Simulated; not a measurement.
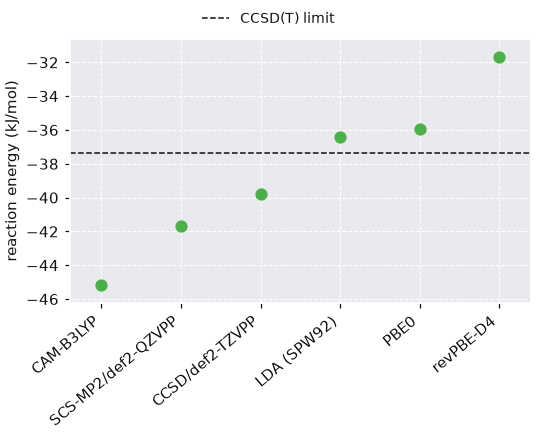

Electronic reaction energy of CH₄SZn (S[CH2][ZnH]) + NH₃ (N) → ZnNH₃ ([NH2][ZnH]) + CH₄S (CS) (SMILES in brackets) at several levels (functionals in def2-TZVPP unless a basis is named), isolated molecules at PBE0-D4 triple-zeta geometries, minima by their frequencies, no zero-point or thermal terms. The line is frozen-core CCSD(T) at the basis limit (MP2 extrapolated from triple and quadruple zeta, plus CCSD(T) less MP2 in a smaller set). Choice of cores on heavy atoms: Zn/Cu 3s3p. No dispersion term is added to CAM-B3LYP and PBE0. The distance of SCS-MP2/def2-QZVPP and CCSD/def2-TZVPP to the limit includes basis error.

### What do zero-point energy and temperature add?

Zero-point change 0.6 kJ/mol; at 298.15 K and 1 bar the CCSD(T) limit plus thermal terms gives an enthalpy of reaction of −38.2 and a free energy of −41.4 kJ/mol (harmonic PBE0-D4 modes, ideal gas).

### What range do the values span, the line included?

From −45.2 kJ/mol (CAM-B3LYP) to −31.7 kJ/mol (revPBE-D4).

Note: no scalar relativity up to krypton.
